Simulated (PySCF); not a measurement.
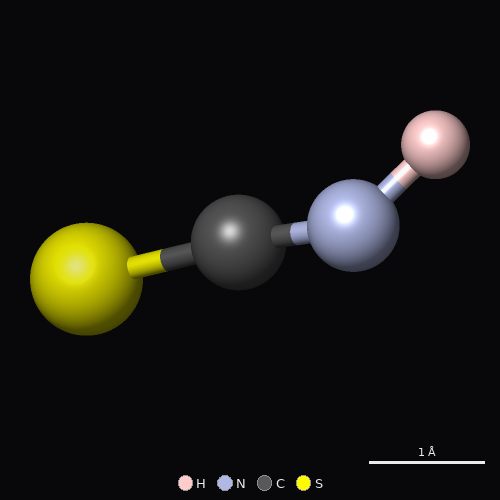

Ball-and-stick drawing of a structure.

Which formula does it have?

CHNS, 4 atoms: 1 carbon, 1 hydrogen, 1 nitrogen and 1 sulfur.

How many bonds of each kind are drawn?

1 N–H, 1 C–S, 1 C–N. Sticks follow a distance rule.

The parts below concern this one geometry. Atoms keep their numbers from picture to picture. The geometry was computed by an optimisation with PBE0-D3(BJ)/def2-SVP. No frequency run is at hand to confirm it as a minimum.

## Shape

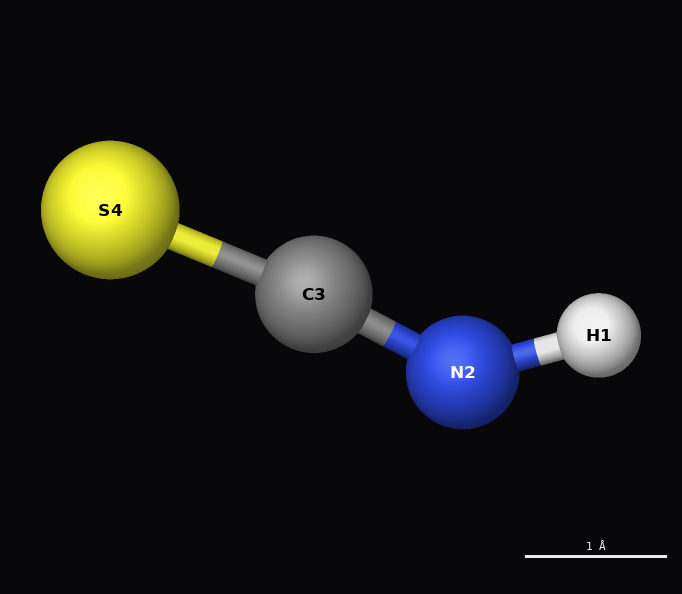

No frequency run is at hand to confirm it as a minimum.

How are the neighbours of atom 3 arranged?

C3 has 2 neighbours (N2 at 1.20, S4 at 1.57 Å); the arrangement is linear.

What is the geometry at N2?

N2 has 2 neighbours (H1 at 1.01, C3 at 1.20 Å); the arrangement is bent.

## Electronic properties

No frequency run is at hand to confirm it as a minimum. Properties computed with B3LYP/pcJ-1, gas phase (PySCF 2.14.0).

Estimate the dipole moment.

2.18 D.

## Spin–spin coupling

No frequency run is at hand to confirm it as a minimum. Properties computed with B3LYP/pcJ-1 indirect spin-spin coupling, non-relativistic, gas phase (PySCF 2.14.0). Isotopes: 13C, 1H, 15N, 33S.

Give the spin–spin coupling constants of these pairs, with the number of bonds between them: H1/N2, N2/C3, C3/S4, H1/C3, N2/S4, H1/S4.

```
  pair  bonds apart  J (Hz)
H1, N2            1  −113.0
N2, C3            1   −39.0
C3, S4            1   −32.9
H1, C3            2    24.5
N2, S4            2    −2.6
H1, S4            3     2.9
```

## Quadrupole coupling

No frequency run is at hand to confirm it as a minimum. Electric field gradients from the ground-state density, B3LYP/pcJ-1 (PySCF 2.14.0), non-relativistic apart from any core potentials.

Give the largest field-gradient component, the quadrupole coupling constant and the asymmetry for 14N at N2 (Q = 20.44 mb), 33S at S4 (Q = −67.81 mb), 2H at H1 (Q = 2.86 mb).

```json
{"atom": "N2", "V_zz (a.u.)": "0.473", "e²qQ/h (MHz)": "2.27", "η": "0.20"}
{"atom": "S4", "V_zz (a.u.)": "1.816", "e²qQ/h (MHz)": "−28.9", "η": "0.42"}
{"atom": "H1", "V_zz (a.u.)": "0.405", "e²qQ/h (MHz)": "0.272", "η": "0.01"}
```

Timing: the B3LYP/pcJ-1 indirect spin-spin coupling run behind this (4 atoms in its input) needed 2.8 s of wall time on one thread (processor not recorded).
